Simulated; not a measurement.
# EuTe2 (I4/mcm): energies of magnetic orders

Aim: at the geometry relaxed with parallel moments, start EuTe2 (I4/mcm) in several magnetic orders and compare their energies.

Method: DFT r²SCAN, scalar-relativistic, plane waves, PAW.

## Step 1: The starting structure

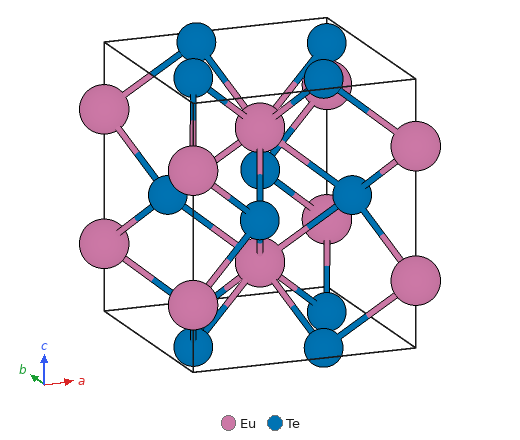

The starting structure, seen slightly off an axis (europium pink, tellurium blue). Atoms on the faces are drawn again on the opposite ones. The cell drawn here is the conventional one.

As a file:

```cif
data_structure
_symmetry_space_group_name_H-M 'P 1'
_symmetry_Int_Tables_number 1
_cell_length_a 6.4000
_cell_length_b 6.4000
_cell_length_c 6.4000
_cell_angle_alpha 113.892
_cell_angle_beta 113.892
_cell_angle_gamma 100.951
_cell_volume 198.53
loop_
_atom_site_label
_atom_site_type_symbol
_atom_site_fract_x
_atom_site_fract_y
_atom_site_fract_z
_atom_site_occupancy
Eu1 Eu 0.75000 0.75000 0.00000 1
Eu2 Eu 0.25000 0.25000 0.00000 1
Te1 Te 0.35666 0.14334 0.50000 1
Te2 Te 0.64334 0.85666 0.50000 1
Te3 Te 0.14334 0.64334 0.78669 1
Te4 Te 0.85666 0.35666 0.21331 1
```

This cell comes from an earlier session at r²SCAN: 33.088 Å³/atom at 0.00 GPa, on a 8×8×8 mesh.

## Step 2: Antiferromagnetic, in the cell as typed

The input, input.yaml:

```yaml
crystal:
  lattice:
    - [-3.4907564455, 3.4907564455, 4.0730360468]
    - [3.4907564455, -3.4907564455, 4.0730360468]
    - [3.4907564455, 3.4907564455, -4.0730360468]
  atoms:
    - { symbol: Eu, position: [0.75, 0.75, 0.0], spin: 6.0 }
    - { symbol: Eu, position: [0.25, 0.25, 0.0], spin: -6.0 }
    - { symbol: Te, position: [0.3566554772, 0.1433445228, 0.5] }
    - { symbol: Te, position: [0.6433445228, 0.8566554772, 0.5] }
    - { symbol: Te, position: [0.1433445228, 0.6433445228, 0.7866890456] }
    - { symbol: Te, position: [0.8566554772, 0.3566554772, 0.2133109544] }
basis:
  ecutwfc: 500
  ecutrho_ratio: 4
kpoints:
  mp_grid: { grid: [8, 8, 8] }
hamiltonian:
  xc: r2scan
scf:
  occupations: { method: gaussian, width: 0.05 }
  lower_state_search: "off"
output:
  forces: true
  stress: true
  eigenvalues: true
  populations: true
magnetization:
  spin_polarized: true
```

Command:

```console
$ dft run input.yaml --threads 8 --pin off --max-ram 22528MiB --backend cpu --events-out ev --progress --plain --runs-dir out
```

The log of the run:

```text
Warning: RAYON_NUM_THREADS=8 ignored (pool sized by the plan → 8); use --threads N
Eu: projections on atomic orbitals take those of the free atom [Kr 4d10] 4f7 5s2 5p6 5d0 6s2, of charge +0.00 (hamiltonian.pseudopotentials.projection_atoms); the dataset's partial waves leave at most 1.0e-3 of an orbital's norm unspanned inside its sphere
Engine: dft, x86_64-unknown-linux-gnu
Pseudopotentials: kind: paw
Pseudopotential: Eu, paw, valence charge 17, recommended cutoff 500 eV (meta_gga), Eu.paw
Pseudopotential: Te, paw, valence charge 16, recommended cutoff 500 eV (meta_gga), Te.paw
Functional definition: r2SCAN
  parameter k0 = 0.174
  parameter k1 = 0.065
  parameter a1 = 4.9479
  exchange = r2scan_x(k0 = k0, k1 = k1, a1 = a1)
  correlation = r2scan_c
Crystal: 6 atoms, lattice volume = 198.526 Å³
Basis set: ecut = 500 eV, 5051 PW (Γ), exchange–correlation on 192×192×192 points (64 copies of the dense FFT grid, shifted against one another)
Bands: 66, of which v1, the nominal top of the filled ones, is band 49 counted from 1 (48 counted from 0)
Symmetry: 8 space group operations
Space group: I422 (ITA 97), of the structure as read, at distance tolerance 5.8e-5 Å
Magnetic group: BNS 140.549 (UNI 1209), of the structure as read, at distance tolerance 5.8e-5 Å
k-points: 59 of 512 (time reversal used)
Non-local potential: Eu, projectors of the file, l = 0: 3, l = 1: 2, l = 2: 2, l = 3: 3
Non-local potential: Te, projectors of the file, l = 0: 2, l = 1: 2, l = 2: 2, l = 3: 2
PAW form: soft (Blöchl's): semilocal exchange-correlation on the pseudo side does not see the compensation charge
PAW frozen core: Eu, regenerated for the run's functional (the file was generated under x = pbe(κ = 0.804, μ = 0.2195149727645171), c = pbe(β = 0.06672455060314922))
PAW frozen core: Te, regenerated for the run's functional (the file was generated under x = pbe(κ = 0.804, μ = 0.2195149727645171), c = pbe(β = 0.06672455060314922))
PAW one-centre angular grid: Eu, 2702 points (default); XC on 160 Gauss nodes
PAW one-centre angular grid: Te, 590 points (default); XC on 160 Gauss nodes
Initial density: superposition of atomic densities (chi_scale 0.1, normalization cell)
Starting moments: Σ|m| = 12 μB on 2 of 6 sites
Starting magnetic order: antiferromagnet; an inversion exchanges its spin sublattices: spin-degenerate at every k-point
Initial wavefunctions: pseudopotential atomic-orbital guess
Functional: x = r2scan, c = r2scan; τ floored in thin density (d = 2e-4 eV/Å³)
SCF iter   1: F=-45542.901795 eV  HF=-45540.041277 eV  |F-HF|=2.86e0  |Δ(HF+E_count)|=         —  Δρ=2.01e-1 (↑2.01e-1 ↓2.01e-1)  dr2=7.43e0  dr2_τ=4.08e-1  dr2_m=7.18e1  M=-0.000 μB ∫|m|=14.573 μB  β_m=1.00  ethr=3.10e-3  ⟨swp⟩=6.6  Hψ=30374  notcnv=0  defer=40
preconditioner: auto → Resta (q_TF=auto, 2.425 Å⁻¹)  ε∞=8.2  [insulator: Δε(μ)=0.271 eV  Ē_g=6.344 eV  σ=0.050 eV  W_gap=1.00  n_scr=50 (ndim 8)  ℏωp=17.1 eV  f_vac=0.000  D(μ)=0.00/eV (n_scr^D=0)  ε∞_Penn≈8.2]
spin=Collinear: Resta preconditioning applied to the charge; magnetization (m = ρ↑ − ρ↓) channel mixes plain (no charge-response kernel on spin).
SCF iter   2: F=-45545.455829 eV  HF=-45521.252624 eV  |F-HF|=2.42e1  |Δ(HF+E_count)|=    1.88e1  Δρ=3.22e-2 (↑3.22e-2 ↓3.22e-2)  dr2=1.57e0  dr2_τ=1.53e-1  dr2_m=1.52e0  M=-0.000 μB ∫|m|=14.364 μB  β_m=1.00  ethr=3.10e-3  ⟨swp⟩=3.9  Hψ=19657  notcnv=0  defer=1516  κ⁻¹=1.0e0(r=1)
SCF iter   3: F=-45545.995282 eV  HF=-45528.272104 eV  |F-HF|=1.77e1  |Δ(HF+E_count)|=    7.02e0  Δρ=5.93e-3 (↑5.93e-3 ↓5.93e-3)  dr2=2.40e-1  dr2_τ=3.14e-3  dr2_m=7.90e-3  M=-0.000 μB ∫|m|=14.123 μB  β_m=0.30  ethr=1.60e-3  ⟨swp⟩=3.5  Hψ=16337  notcnv=0  defer=1406  κ⁻¹=1.3e-2(r=2)
SCF iter   4: F=-45546.597176 eV  HF=-45537.248859 eV  |F-HF|=9.35e0  |Δ(HF+E_count)|=    8.98e0  Δρ=7.43e-3 (↑7.43e-3 ↓7.43e-3)  dr2=3.72e-1  dr2_τ=9.98e-3  dr2_m=2.60e-2  M=-0.000 μB ∫|m|=14.236 μB  β_m=1.00  ethr=2.45e-4  ⟨swp⟩=3.1  Hψ=13832  notcnv=0  defer=1406  κ⁻¹=3.2e-3(r=3)
SCF iter   5: F=-45544.493328 eV  HF=-45542.674013 eV  |F-HF|=1.82e0  |Δ(HF+E_count)|=    5.43e0  Δρ=2.66e-2 (↑2.66e-2 ↓2.66e-2)  dr2=2.57e0  dr2_τ=8.26e-3  dr2_m=7.10e-1  M=-0.000 μB ∫|m|=13.516 μB  β_m=0.30  ethr=2.45e-4  ⟨swp⟩=4.1  Hψ=16899  notcnv=0  defer=1358  κ⁻¹=3.8e-4(r=4)
SCF iter   6: F=-45547.132890 eV  HF=-45544.952455 eV  |F-HF|=2.18e0  |Δ(HF+E_count)|=    2.28e0  Δρ=7.54e-3 (↑7.54e-3 ↓7.54e-3)  dr2=3.20e-1  dr2_τ=5.40e-3  dr2_m=3.59e-2  M=0.000 μB ∫|m|=14.206 μB  β_m=1.00  ethr=2.45e-4  ⟨swp⟩=3.9  Hψ=14256  notcnv=0  defer=1352  κ⁻¹=8.7e-5(r=5)
SCF iter   7: F=-45547.440257 eV  HF=-45546.283015 eV  |F-HF|=1.16e0  |Δ(HF+E_count)|=    1.33e0  Δρ=4.14e-3 (↑4.14e-3 ↓4.14e-3)  dr2=1.20e-1  dr2_τ=2.71e-3  dr2_m=8.11e-3  M=0.000 μB ∫|m|=14.155 μB  β_m=1.00  ethr=2.45e-4  ⟨swp⟩=2.6  Hψ=16060  notcnv=0  defer=1356  κ⁻¹=3.9e-6(r=6)
SCF iter   8: F=-45547.463704 eV  HF=-45547.075646 eV  |F-HF|=3.88e-1  |Δ(HF+E_count)|=   7.93e-1  Δρ=4.87e-3 (↑4.87e-3 ↓4.87e-3)  dr2=1.46e-1  dr2_τ=1.16e-3  dr2_m=1.30e-2  M=-0.000 μB ∫|m|=14.165 μB  β_m=1.00  ethr=1.23e-4  ⟨swp⟩=2.3  Hψ=13414  notcnv=0  defer=1356  κ⁻¹=2.2e-6(r=7)
SCF iter   9: F=-45547.596945 eV  HF=-45547.401915 eV  |F-HF|=1.95e-1  |Δ(HF+E_count)|=   3.26e-1  Δρ=2.01e-3 (↑2.01e-3 ↓2.01e-3)  dr2=2.31e-2  dr2_τ=6.62e-4  dr2_m=2.41e-3  M=0.000 μB ∫|m|=14.105 μB  β_m=1.00  ethr=1.23e-4  ⟨swp⟩=3.0  Hψ=13751  notcnv=0  defer=1356  κ⁻¹=4.4e-7(r=8)
SCF iter  10: F=-45547.588394 eV  HF=-45547.540868 eV  |F-HF|=4.75e-2  |Δ(HF+E_count)|=   1.39e-1  Δρ=2.65e-3 (↑2.65e-3 ↓2.65e-3)  dr2=3.84e-2  dr2_τ=2.22e-4  dr2_m=4.52e-3  M=-0.000 μB ∫|m|=14.120 μB  β_m=1.00  ethr=2.36e-5  ⟨swp⟩=2.2  Hψ=15260  notcnv=0  defer=1344  κ⁻¹=4.3e-7(r=8)
[... 1 line left out ...]
SCF iter  12: F=-45547.629191 eV  HF=-45547.616219 eV  |F-HF|=1.30e-2  |Δ(HF+E_count)|=   2.13e-2  Δρ=4.39e-4 (↑4.39e-4 ↓4.39e-4)  dr2=1.03e-3  dr2_τ=5.86e-5  dr2_m=1.51e-4  M=0.000 μB ∫|m|=14.073 μB  β_m=0.30  ethr=1.58e-5  ⟨swp⟩=2.0  Hψ=13158  notcnv=0  defer=1344
Mixer restart at iter 12: flushing history
spin-set hold released at iteration 12 (site moments contracting): the magnetisation degrees of freedom join the quasi-Newton model from the next iteration; the mixer history was flushed
SCF iter  13: F=-45547.630367 eV  HF=-45547.623172 eV  |F-HF|=7.19e-3  |Δ(HF+E_count)|=   6.95e-3  Δρ=4.49e-4 (↑4.49e-4 ↓4.49e-4)  dr2=6.45e-5  dr2_τ=1.32e-5  dr2_m=3.43e-4  M=0.000 μB ∫|m|=14.062 μB  β_m=0.30  ethr=1.05e-6  ⟨swp⟩=2.0  Hψ=12686  notcnv=0  defer=1344  κ⁻¹=1.0e0(r=1)
SCF iter  14: F=-45547.630580 eV  HF=-45547.625924 eV  |F-HF|=4.66e-3  |Δ(HF+E_count)|=   2.75e-3  Δρ=3.07e-4 (↑3.07e-4 ↓3.07e-4)  dr2=4.20e-5  dr2_τ=9.61e-6  dr2_m=1.65e-4  M=0.000 μB ∫|m|=14.065 μB  β_m=0.30  ethr=6.58e-8  ⟨swp⟩=2.0  Hψ=12260  notcnv=0  defer=1344  κ⁻¹=6.7e-3(r=2)
SCF iter  15: F=-45547.630974 eV  HF=-45547.630968 eV  |F-HF|=6.10e-6  |Δ(HF+E_count)|=   5.04e-3  Δρ=2.92e-4 (↑2.92e-4 ↓2.92e-4)  dr2=6.88e-5  dr2_τ=1.61e-6  dr2_m=1.37e-4  M=-0.000 μB ∫|m|=14.061 μB  β_m=0.30  ethr=4.28e-8  ⟨swp⟩=3.0  Hψ=14657  notcnv=0  defer=1344  κ⁻¹=3.7e-3(r=3)
SCF iter  16: F=-45547.630917 eV  HF=-45547.630109 eV  |F-HF|=8.07e-4  |Δ(HF+E_count)|=   8.59e-4  Δρ=1.71e-4 (↑1.71e-4 ↓1.71e-4)  dr2=9.31e-5  dr2_τ=6.68e-7  dr2_m=3.27e-5  M=-0.000 μB ∫|m|=14.061 μB  β_m=0.30  ethr=4.28e-8  ⟨swp⟩=3.0  Hψ=12930  notcnv=0  defer=1344  κ⁻¹=1.6e-3(r=4)
SCF iter  17: F=-45547.631027 eV  HF=-45547.631019 eV  |F-HF|=8.28e-6  |Δ(HF+E_count)|=   9.09e-4  Δρ=1.45e-5 (↑1.45e-5 ↓1.43e-5)  dr2=8.81e-7  dr2_τ=6.29e-9  dr2_m=1.15e-7  M=-0.000 μB ∫|m|=14.063 μB  β_m=0.30  ethr=4.28e-8  ⟨swp⟩=2.2  Hψ=12244  notcnv=0  defer=1344  κ⁻¹=1.4e-5(r=5)
SCF iter  18: F=-45547.631028 eV  HF=-45547.631025 eV  |F-HF|=3.09e-6  |Δ(HF+E_count)|=   6.20e-6  Δρ=6.43e-6 (↑6.33e-6 ↓6.43e-6)  dr2=9.25e-8  dr2_τ=4.45e-9  dr2_m=2.91e-8  M=0.000 μB ∫|m|=14.063 μB  β_m=0.30  ethr=1.02e-10  ⟨swp⟩=17.2  Hψ=56190  notcnv=0  κ⁻¹=8.9e-6(r=6)
SCF iter  19: F=-45547.631028 eV  HF=-45547.631028 eV  |F-HF|=2.66e-7  |Δ(HF+E_count)|=   3.04e-6  Δρ=4.80e-6 (↑4.19e-6 ↓4.80e-6)  dr2=7.04e-8  dr2_τ=5.17e-10  dr2_m=2.11e-8  M=-0.000 μB ∫|m|=14.063 μB  β_m=0.30  ethr=9.44e-11  ⟨swp⟩=6.1  Hψ=31907  notcnv=0  κ⁻¹=2.3e-6(r=7)
SCF iter  20: F=-45547.631028 eV  HF=-45547.631028 eV  |F-HF|=8.03e-9  |Δ(HF+E_count)|=   2.82e-7  Δρ=3.71e-6 (↑3.71e-6 ↓3.28e-6)  dr2=5.43e-8  dr2_τ=1.93e-10  dr2_m=1.13e-8  M=0.000 μB ∫|m|=14.063 μB  ethr=7.19e-11  ⟨swp⟩=3.6  Hψ=21762  notcnv=0
SCF 1 converged in 20 iterations: F = -45547.631028 eV  dr2 = 5.43e-8
this state was not tested for a lower state beside it, because the mixer in use, unlike msr1, does not test its closes by its own steps (another_mixer; see scf.mixing.algorithm and scf.lower_state_search)
SCF converged after 20 iterations
Magnetization: 0.0000 μB (49.0000 up, 49.0000 down)
Absolute magnetization: 14.0666 μB (∫|ρ↑−ρ↓|, with the PAW one-centre terms)
Spin contamination: 7.0154 ħ² per cell (⟨S²⟩ above its minimum at these occupations)
Per-site moments (μB) at R_I (Å): [(6.863600747785598, 1.3896416464924743), (-6.863596382158471, 1.3896416464924746), (-3.6250466068520814e-7, 1.1676148070381753), (-3.6250466066367195e-7, 1.1676148070381753), (-3.6250465953017336e-7, 1.1676148070381753), (-3.625046584285617e-7, 1.1676148070381753)]
Free energy (F): -45547.631028 eV
Harris-Foulkes:  -45547.631028 eV  (|F-HF|=8.03e-9)
Internal energy: -45547.630752 eV  (E = F + TS)
E sigma→0 (E₀):  -45547.630890 eV
Entropy (-TS):   -0.000276 eV (-0.046 meV/atom)
Fermi energy:    10.281548 eV
--- Per-component energies (eV) ---
  E_band       = -1082.140771
  E_kinetic    = 1423.368902
  E_local      = -8868.226935  (includes V_loc(G=0)·N_el)
  E_nonlocal   = -289.723582
  E_hartree    = 4755.682314
  E_xc         = -803.427290
  E_vxc        = -897.498039  (∫ρ·V_xc dr)
  E_paw        = -31565.141265  (= ΣΔE_a)
  E_vpaw       = -2014.151078  (= ΣTr[D̂ρ^β])
  E_aug_tail   = -0.000153  (compensation charges beyond the density's cutoff)
  E_vtau       = 52.740996  (kinetic-family band-sum trace: ∫τ·v_τ [+ j·A + Jᵃ·Aᵃ] dr)
  E_ewald      = -10201.863652
  E_core_change = 1.700909  (= ΣΔE_core)
  E_smearing   = -0.000276  (= −TS)
  E_closure    = 0.000000  (closes the sum)
  Σ components = -45547.631028   (vs F -45547.631028, Δ=0.00e0)
--- Forces (eV/Å), atoms counted from 1 ---
  atom   1  Eu    -0.00000000     0.00000000    -0.00000000
  atom   2  Eu     0.00000000     0.00000000    -0.00000000
  atom   3  Te    -0.00166065     0.00166065     0.00000000
  atom   4  Te     0.00166065    -0.00166065     0.00000000
  atom   5  Te    -0.00166065    -0.00166065     0.00000000
  atom   6  Te     0.00166065     0.00166065     0.00000000
  max |Σ_I F_I| component: 3.69e-18 eV/Å
--- Stress (GPa, compression-positive) ---
        0.011968       0.000000       0.000000
        0.000000       0.011968       0.000000
        0.000000       0.000000       0.099906
  P = ⅓ Tr σ = 0.0413 GPa (0.413 kbar)
--- Band table (eV; the first three rows and the last of 118) ---
[... 4 lines left out ...]
--- Löwdin populations: 6 sites ---
  site symbol       q [e]    m [muB]
     0     Eu     16.8802     6.9970
     1     Eu     16.8802    -6.9970
     2     Te     16.0183    -0.0000
     3     Te     16.0183    -0.0000
     4     Te     16.0183    -0.0000
     5     Te     16.0183    -0.0000
  spilling = 0.001696 (of n_electrons = 98.000000)
```

Wall time 46 s (8 threads of Intel Xeon 6975P-C (Granite Rapids), shared host); peak memory 2.3 GiB.

This gives: volume 33.088 Å³/atom, pressure 0.04 GPa, mesh gap 0.02 eV, spin moments in the atoms' spheres Eu 6.86, -6.86 μB.

At the start of this order, neighbours among magnetic atoms: 0 of 2 parallel, 0 of 4 parallel (shell by shell, nearest first).

(Continued in part 2 of 4.)
